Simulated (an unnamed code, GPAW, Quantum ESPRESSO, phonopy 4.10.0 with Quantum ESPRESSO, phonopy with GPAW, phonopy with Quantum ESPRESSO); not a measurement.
# BeHg (Pm-3m): frozen phonons in the unit cell

Wanted: relaxed cell and Γ modes of BeHg (Pm-3m), from more than one program.

Method: DFT LDA, scalar-relativistic, plane waves, JTH PAW pseudopotentials (first level), in Quantum ESPRESSO 7.5.

The structure was built from a prototype and need not be the compound's stable phase.

## 1. Starting point

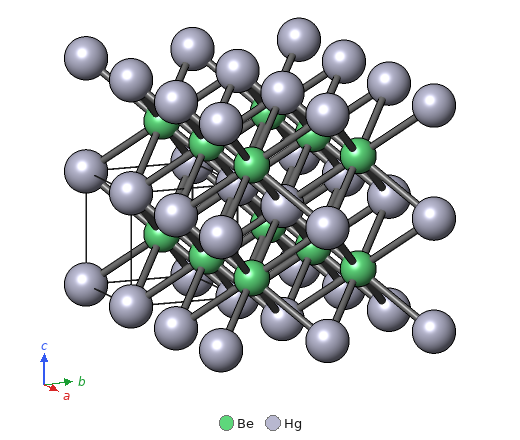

The starting structure, seen slightly off an axis (beryllium green, mercury light grey). 3×2×2 cells are drawn. Some periodic images of atoms are drawn too.

## 2. A probe with smearing

A cheap run with smearing and empty bands tells whether the crystal has a gap, which sets the smearing width and the k meshes later on.

This step: DFT LDA, scalar-relativistic, plane waves, PAW; PAW set soft_1 (unnamed code).

input.yaml reads:

```yaml
crystal:
  lattice:
    - [2.93753, 0.0, 0.0]
    - [0.0, 2.93753, 0.0]
    - [0.0, 0.0, 2.93753]
  atoms:
    - { symbol: Be, position: [0.5, 0.5, 0.5] }
    - { symbol: Hg, position: [0.0, 0.0, 0.0] }
kpoints:
  mp_grid: { grid: [6, 6, 6] }
hamiltonian:
  xc: lda
  pseudopotentials: { kind: paw, paw: { folder: soft_1 }, xc_functional: pbe }
scf:
  occupations: { method: gaussian, width: 0.1 }
output:
  forces: true
  stress: true
  eigenvalues: true
```

On the command line:

```
dft run input.yaml --threads 4 --pin off --max-ram 9216MiB --backend cpu --events-out ev --progress --plain --runs-dir out
```

Numbers of over 12 decimals in the logs are rounded to 6 here.

The log of the run:

```text
Engine: dft, aarch64-unknown-linux-gnu
Pseudopotentials: kind: paw
Pseudopotential: Be, paw, valence charge 2, recommended cutoff 420 eV (normal), soft_1/Be.paw
Pseudopotential: Hg, paw, valence charge 20, recommended cutoff 420 eV (normal), soft_1/Hg.paw
Functional definition: SPW92
  exchange = slater_x
  correlation = pw_c
Crystal: 2 atoms, lattice volume = 25.348 Å³
Basis set: ecut = 420 eV, 485 PW (Γ)
Bands: 15, of which v1, the nominal top of the filled ones, is band 11 counted from 1 (10 counted from 0)
Symmetry: 48 space group operations
Space group: Pm-3m (ITA 221), of the structure as read, at distance tolerance 2.9e-5 Å
k-points: 20 of 216
Non-local potential: Be, projectors of the file, l = 0: 2, l = 1: 2, l = 2: 1
Non-local potential: Hg, projectors of the file, l = 0: 3, l = 1: 2, l = 2: 2, l = 3: 1
PAW form: soft (Blöchl's): semilocal exchange-correlation on the pseudo side does not see the compensation charge
[...]
E_ewald      = -2966.720839
  E_core_change = 0.606432  (= ΣΔE_core)
  E_smearing   = -0.007148  (= −TS)
  E_closure    = 0.000000  (closes the sum)
  Σ components = -13611.235713   (vs F -13611.235713, Δ=0.00e0)
--- Forces (eV/Å), atoms counted from 1 ---
  atom   1  Be     0.00000000    -0.00000000     0.00000000
  atom   2  Hg    -0.00000000     0.00000000     0.00000000
  max |Σ_I F_I| component: 1.15e-31 eV/Å
--- Stress (GPa, compression-positive) ---
       17.182970      -0.000000       0.000000
        0.000000      17.182970       0.000000
        0.000000       0.000000      17.182970
  P = ⅓ Tr σ = 17.1830 GPa (171.830 kbar)
--- Band table (eV; the first three rows and the last of 20) ---
  k-point 0: bands = [... 7 lower, 10.5120, 10.5120, 10.5120, 20.8866, 20.8866, 20.8866, 28.0965, 29.4367]
  k-point 1: bands = [... 7 lower, 10.2279, 10.2279, 10.5359, 18.8275, 21.6835, 21.6835, 28.2655, 28.8145]
  k-point 2: bands = [... 7 lower, 9.7231, 9.7231, 10.5841, 15.4141, 23.6859, 23.6859, 27.7029, 28.2856]
  k-point 19: bands = [... 7 lower, 11.4438, 11.4438, 19.9541, 19.9541, 19.9541, 20.5269, 21.3003, 21.6865]
[key lines of the parts left out:]
SCF converged after 7 iterations
Free energy (F): -13611.235713 eV
Fermi energy:    19.070675 eV
```

Elapsed: 0.48 s, on 4 threads of Arm Neoverse V1, shared host; peak memory 0.25 GiB; 1 s of CPU time.

Numbers from this step:

- pressure: 17.18 GPa
- volume per atom: 12.67 Å³
- gap on the k-mesh: 0 eV

No gap opens on this mesh, so smearing is kept; the start stands at 17 GPa.

## 3. The level's own cell, Quantum ESPRESSO LDA

A level has its own equilibrium cell, which is sought here; levels that aren't relaxed below take the first one's cell. Plane waves with JTH PAW potentials: the basis doesn't move with the atoms and converges with the cutoff.

This step: DFT LDA, scalar-relativistic, plane waves, JTH PAW pseudopotentials (Quantum ESPRESSO 7.5).

relax.py reads:

```python
import os
import numpy as np
from ase.io import read, write
from ase.calculators.espresso import Espresso, EspressoProfile
from ase.constraints import FixSymmetry
from ase.optimize import BFGS
from ase.filters import FrechetCellFilter

def calculator(label):
    return Espresso(profile=EspressoProfile(command='mpirun -n 4 pw.x -nk 4', pseudo_dir=os.path.abspath('pseudo')), directory=label,
                    pseudopotentials={'Be': 'Be.upf', 'Hg': 'Hg.upf'}, kpts=(14, 14, 14),
                    input_data=dict(ecutwfc=68.0, ecutrho=340.0, occupations='smearing', smearing='fd', degauss=0.00735, conv_thr=1e-10,
                                    mixing_beta=0.7, electron_maxstep=200, tprnfor=True, tstress=True, disk_io='none'))

atoms = read('POSCAR')
atoms.set_constraint(FixSymmetry(atoms, symprec=1e-3))
atoms.calc = calculator('relax')
opt = BFGS(FrechetCellFilter(atoms), trajectory='relax.traj')
if not opt.run(fmax=0.002, steps=80):
    raise RuntimeError('relaxation not converged')
print('cell', atoms.cell.cellpar().round(4), 'volume per atom', round(atoms.get_volume() / len(atoms), 4))
```

POSCAR reads:

```
Be Hg
 1.0000000000000000
     2.9375300000000002    0.0000000000000000    0.0000000000000000
     0.0000000000000000    2.9375300000000002    0.0000000000000000
     0.0000000000000000    0.0000000000000000    2.9375300000000002
 Be  Hg 
   1   1
Direct
  0.5000000000000000  0.5000000000000000  0.5000000000000000
  0.0000000000000000  0.0000000000000000  0.0000000000000000
```

On the command line:

```
python relax.py
```

The log of the run:

```text
[clock times left out]
Step          Energy          fmax
BFGS:    0   -11057.824161        1.331263
BFGS:    1   -11057.889585        0.956783
BFGS:    2   -11057.967443        0.131815
BFGS:    3   -11057.969274        0.016470
BFGS:    4   -11057.969321        0.000339
cell [ 3.052  3.052  3.052 90.    90.    90.   ] volume per atom 14.2148
```

Relaxation path:

```tsv
step	energy less that of the first step (eV)	volume (Å³)
1	0.0000	25.35
2	-0.0654	26.08
3	-0.1433	28.05
4	-0.1451	28.38
5	-0.1452	28.43
```

```tsv
conventional cell, symmetrised	before	after	change
a (Å)	2.938	3.052	+3.9 %
b (Å)	2.938	3.052	+3.9 %
c (Å)	2.938	3.052	+3.9 %
volume (Å³/atom)	12.67	14.21	+12.2 %
```

Final coordinates:

```cif
data_structure
_symmetry_space_group_name_H-M 'P 1'
_symmetry_Int_Tables_number 1
_cell_length_a 3.0520
_cell_length_b 3.0520
_cell_length_c 3.0520
_cell_angle_alpha 90.000
_cell_angle_beta 90.000
_cell_angle_gamma 90.000
_cell_volume 28.43
loop_
_atom_site_label
_atom_site_type_symbol
_atom_site_fract_x
_atom_site_fract_y
_atom_site_fract_z
_atom_site_occupancy
Be1 Be 0.50000 0.50000 0.50000 1
Hg2 Hg 0.00000 0.00000 0.00000 1
```

Worked out from the results:

```
volume per atom : 14.21 Å³
```

The cutoff is raised for this step, since the stress converges more slowly than the forces and a low one would shrink the cell.

## 4. Forces on displaced atoms, Quantum ESPRESSO LDA (own cell)

At the zone centre all cells move alike, so single atoms of the unit cell are moved, by 0.02 Å along the few directions that symmetry leaves unlike.

forces.py reads:

```python
import os
import numpy as np
from ase.io import read, write
from ase.calculators.espresso import Espresso, EspressoProfile
from glob import glob

def calculator(label):
    return Espresso(profile=EspressoProfile(command='mpirun -n 4 pw.x -nk 4', pseudo_dir=os.path.abspath('pseudo')), directory=label,
                    pseudopotentials={'Be': 'Be.upf', 'Hg': 'Hg.upf'}, kpts=(14, 14, 14),
                    input_data=dict(ecutwfc=50.0, ecutrho=250.0, occupations='smearing', smearing='fd', degauss=0.00735, conv_thr=1e-10,
                                    mixing_beta=0.7, electron_maxstep=200, tprnfor=True, tstress=False, disk_io='none'))

forces = []
for name in sorted(glob('POSCAR-*')):
    atoms = read(name, format='vasp')
    atoms.calc = calculator(name.replace('POSCAR', 'disp'))
    forces.append(atoms.get_forces())
    print(name, 'energy', round(atoms.get_potential_energy(), 6), 'eV  largest force', round(float(abs(forces[-1]).max()), 5), 'eV/A', flush=True)
np.save('forces.npy', np.array(forces))
```

POSCAR reads:

```
Be Hg
 1.0000000000000000
     3.0520379999999991    0.0000000000000000    0.0000000000000000
     0.0000000000000000    3.0520379999999991    0.0000000000000000
     0.0000000000000000    0.0000000000000000    3.0520379999999991
 Be  Hg 
   1   1
Direct
  0.4999999999999999  0.4999999999999999  0.4999999999999999
  0.0000000000000000  0.0000000000000000  0.0000000000000000
```

displace.py reads:

```python
import phonopy
from phonopy.interface.calculator import read_crystal_structure, write_supercells_with_displacements

cell, info = read_crystal_structure('POSCAR', interface_mode='vasp')
ph = phonopy.Phonopy(cell, supercell_matrix=[1, 1, 1], primitive_matrix='P')
ph.generate_displacements(distance=0.02)
write_supercells_with_displacements('vasp', ph.supercell, ph.supercells_with_displacements)
ph.save('phonopy_disp.yaml')
print(len(ph.supercells_with_displacements), 'displaced supercells of', len(ph.supercell), 'atoms')
```

On the command line:

```
python displace.py
python forces.py
```

The log of the run:

```text
POSCAR-001 energy -11057.955689 eV  largest force 0.02895 eV/A
POSCAR-002 energy -11057.955688 eV  largest force 0.02901 eV/A
```

The largest force component is 0.029 eV/Å. The forces are taken at 50 Ry, well under the cutoff of the relaxation, so they carry a larger basis error.

## 5. From forces to phonons, Quantum ESPRESSO LDA (own cell)

Forces over shifts give the constants, symmetry fills in the rest, and the drift of the forces is removed so that the acoustic modes vanish at Γ.

phonons.py reads:

```python
import numpy as np
import phonopy

ph = phonopy.load('phonopy_disp.yaml', produce_fc=False, is_nac=False)
f = np.load('forces.npy')
ph.forces = f - f.mean(axis=1, keepdims=True)
ph.produce_force_constants()
ph.symmetrize_force_constants()
ph.run_qpoints([[0, 0, 0]])
print('THz', np.round(ph.qpoints.frequencies[0], 3))
ph.set_irreps([0, 0, 0], degeneracy_tolerance=0.05)
ph.show_irreps()
```

On the command line:

```
python phonons.py
```

The log of the run:

```text
THz [-0.    -0.     0.     6.408  6.408  6.408]

-------------------------------
  Irreducible representations
-------------------------------
q-point: [0. 0. 0.]
Point group: m-3m
Point group at q-point: m-3m

Original rotation matrices:

     1         2         3         4         5         6
 --------  --------  --------  --------  --------  --------
  1  0  0  -1  0  0   0 -1  0   0  1  0  -1  0  0   1  0  0
  0  1  0   0 -1  0   1  0  0  -1  0  0   0 -1  0   0  1  0
  0  0  1   0  0 -1   0  0  1   0  0 -1   0  0  1   0  0 -1

     7         8         9        10        11        12
 --------  --------  --------  --------  --------  --------
  0  1  0   0 -1  0   1  0  0  -1  0  0   0 -1  0   0  1  0
 -1  0  0   1  0  0   0 -1  0   0  1  0  -1  0  0   1  0  0
  0  0  1   0  0 -1   0  0 -1   0  0  1   0  0 -1   0  0  1

    13        14        15        16        17        18
 --------  --------  --------  --------  --------  --------
 -1  0  0   1  0  0   0  1  0   0 -1  0   0  0  1   0  0 -1
  0  1  0   0 -1  0   1  0  0  -1  0  0   1  0  0  -1  0  0
  0  0 -1   0  0  1   0  0 -1   0  0  1   0  1  0   0 -1  0

    19        20        21        22        23        24
 --------  --------  --------  --------  --------  --------
  0  0  1   0  0 -1   0  0  1   0  0 -1   0  0  1   0  0 -1
  0 -1  0   0  1  0  -1  0  0   1  0  0   0  1  0   0 -1  0
  1  0  0  -1  0  0   0 -1  0   0  1  0  -1  0  0   1  0  0

    25        26        27        28        29        30
 --------  --------  --------  --------  --------  --------
  0  0 -1   0  0  1   0  0 -1   0  0  1   0  0 -1   0  0  1
  1  0  0  -1  0  0   0 -1  0   0  1  0  -1  0  0   1  0  0
  0 -1  0   0  1  0  -1  0  0   1  0  0   0  1  0   0 -1  0

    31        32        33        34        35        36
 --------  --------  --------  --------  --------  --------
  0  0 -1   0  0  1   0  1  0   0 -1  0   1  0  0  -1  0  0
[...]
37        38        39        40        41        42
 --------  --------  --------  --------  --------  --------
[...]
43        44        45        46        47        48
 --------  --------  --------  --------  --------  --------
[...]
Transformation matrix:

 1.000  0.000  0.000
 0.000  1.000  0.000
 0.000  0.000  1.000

Rotation matrices after transformation matrix:

     E         i        C4        S4       C4^2       sgh
 --------  --------  --------  --------  --------  --------
[...]
C4        S4       C4^2       sgh       C2        sgd
 --------  --------  --------  --------  --------  --------
[...]
C4^2       sgh       C2        sgd       C3        S6
 --------  --------  --------  --------  --------  --------
[...]
C2        sgd       C3        S6        C4        S4
 --------  --------  --------  --------  --------  --------
[...]
C3        S6        C2        sgd       C3        S6
 --------  --------  --------  --------  --------  --------
[...]
C4        S4        C3        S6        C4        S4
 --------  --------  --------  --------  --------  --------
[...]
0  1  0   0 -1  0   0  0  1   0  0 -1   0  0  1   0  0 -1
  1  0  0  -1  0  0   1  0  0  -1  0  0   0 -1  0   0  1  0

    C3        S6        C2        sgd       C3        S6
 --------  --------  --------  --------  --------  --------
  0 -1  0   0  1  0  -1  0  0   1  0  0   0 -1  0   0  1  0
  0  0  1   0  0 -1   0  0  1   0  0 -1   0  0 -1   0  0  1
 -1  0  0   1  0  0   0  1  0   0 -1  0   1  0  0  -1  0  0

    C2        sgd       C3        S6        C4        S4
 --------  --------  --------  --------  --------  --------
 -1  0  0   1  0  0   0  1  0   0 -1  0   1  0  0  -1  0  0
  0  0 -1   0  0  1   0  0 -1   0  0  1   0  0 -1   0  0  1
  0 -1  0   0  1  0  -1  0  0   1  0  0   0  1  0   0 -1  0

Character table:

  1 (  -0.000): T1u
    ( 3,   0.0) ( 3, 180.0) ( 1,   0.0) ( 1, 180.0) ( 1, 180.0) ( 1,   0.0)
    ( 1,   0.0) ( 1, 180.0) ( 1, 180.0) ( 1,   0.0) ( 1, 180.0) ( 1,   0.0)
    ( 1, 180.0) ( 1,   0.0) ( 1, 180.0) ( 1,   0.0) ( 0,   0.0) ( 0,   0.0)
    ( 1, 180.0) ( 1,   0.0) ( 0,   0.0) ( 0,   0.0) ( 1,   0.0) ( 1, 180.0)
    ( 0,   0.0) ( 0,   0.0) ( 1, 180.0) ( 1,   0.0) ( 0,   0.0) ( 0,   0.0)
    ( 1,   0.0) ( 1, 180.0) ( 0,   0.0) ( 0,   0.0) ( 1,   0.0) ( 1, 180.0)
    ( 0,   0.0) ( 0,   0.0) ( 1, 180.0) ( 1,   0.0) ( 0,   0.0) ( 0,   0.0)
    ( 1, 180.0) ( 1,   0.0) ( 0,   0.0) ( 0,   0.0) ( 1,   0.0) ( 1, 180.0)

  4 (   6.408): T1u
    ( 3,   0.0) ( 3, 180.0) ( 1,   0.0) ( 1, 180.0) ( 1, 180.0) ( 1,   0.0)
    ( 1,   0.0) ( 1, 180.0) ( 1, 180.0) ( 1,   0.0) ( 1, 180.0) ( 1,   0.0)
    ( 1, 180.0) ( 1,   0.0) ( 1, 180.0) ( 1,   0.0) ( 0,   0.0) ( 0,   0.0)
    ( 1, 180.0) ( 1,   0.0) ( 0,   0.0) ( 0,   0.0) ( 1,   0.0) ( 1, 180.0)
    ( 0,   0.0) ( 0,   0.0) ( 1, 180.0) ( 1,   0.0) ( 0,   0.0) ( 0,   0.0)
    ( 1,   0.0) ( 1, 180.0) ( 0,   0.0) ( 0,   0.0) ( 1,   0.0) ( 1, 180.0)
    ( 0,   0.0) ( 0,   0.0) ( 1, 180.0) ( 1,   0.0) ( 0,   0.0) ( 0,   0.0)
    ( 1, 180.0) ( 1,   0.0) ( 0,   0.0) ( 0,   0.0) ( 1,   0.0) ( 1, 180.0)
```

Worked out from the results:

```yaml
highest_optical_zone_centre_mode_no_lo_to_term: 213.7 cm⁻¹
lowest_optical_zone_centre_mode: 213.7 cm⁻¹
```

No LO-TO term; unit eigenvectors of the mass-weighted matrix. The modes at Γ (shares of kinetic energy by element, %):

```tsv
mode	frequency (cm⁻¹)	symmetry	Be %	Hg %
1	0.0	T1u	4	96
2	0.0	T1u	4	96
3	0.0	T1u	4	96
4	213.7	T1u	96	4
5	213.7	T1u	96	4
6	213.7	T1u	96	4
```

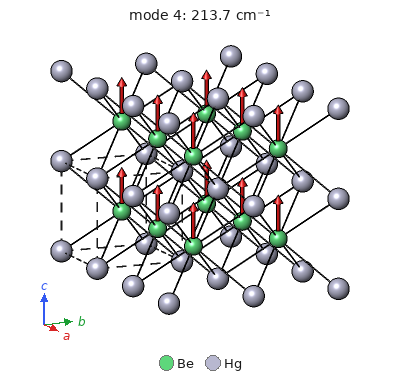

Displacement patterns of mode 4 at Γ; arrows are exaggerated. 3×2×2 cells are drawn. Some periodic images of atoms are drawn too.

The lowest optical mode at Γ lies at 214 cm⁻¹.

## 6. Forces on displaced atoms, GPAW LDA dzp

Atomic orbitals (dzp) on a grid make a smaller and less complete basis than plane waves.

This step: DFT LDA, scalar-relativistic, numerical atomic orbitals (dzp), GPAW PAW setups (GPAW 26.7.0).

forces.py reads:

```python
import os
import numpy as np
from ase.io import read, write
from gpaw import GPAW, FermiDirac
from glob import glob
from ase.parallel import parprint, world

def calculator(label):
    return GPAW(mode='lcao', basis='dzp', h=0.14, xc='LDA', kpts={'size': (14, 14, 14), 'gamma': True},
                occupations=FermiDirac(0.1), convergence={'density': 1e-7}, maxiter=200, txt=label + '.txt')

forces = []
for name in sorted(glob('POSCAR-*')):
    atoms = read(name, format='vasp')
    atoms.calc = calculator(name.replace('POSCAR', 'disp'))
    forces.append(atoms.get_forces())
    parprint(name, 'energy', round(atoms.get_potential_energy(), 6), 'eV  largest force', round(float(abs(forces[-1]).max()), 5), 'eV/A', flush=True)
if world.rank == 0:
    np.save('forces.npy', np.array(forces))
```

POSCAR is that of step 4.

displace.py is that of step 4.

On the command line:

```
python displace.py
mpirun -n 4 gpaw python forces.py
```

The log of the run:

```text
POSCAR-001 energy -3.724601 eV  largest force 0.03377 eV/A
POSCAR-002 energy -3.724567 eV  largest force 0.03608 eV/A
```

Worked out from the results:

| Quantity | Value |
| --- | --- |
| net force left over, by displaced cell | 0.00158, 0.00388 eV/Å |

The largest force components lie between 0.034 and 0.036 eV/Å.

(Part 1 of 2 ends here.)

[Host names and launcher messages were left out of these logs when they were recorded.]

[Logs are printed without paths, hosts, clocks, repeated set-up lines and the standing remarks that a program may print on its own settings, such as how far it seeks lower states.]

[Hosts, paths, dates, database ids (printed as entryN), source tags and the programs' standing remarks are cut or masked in the printed files.]
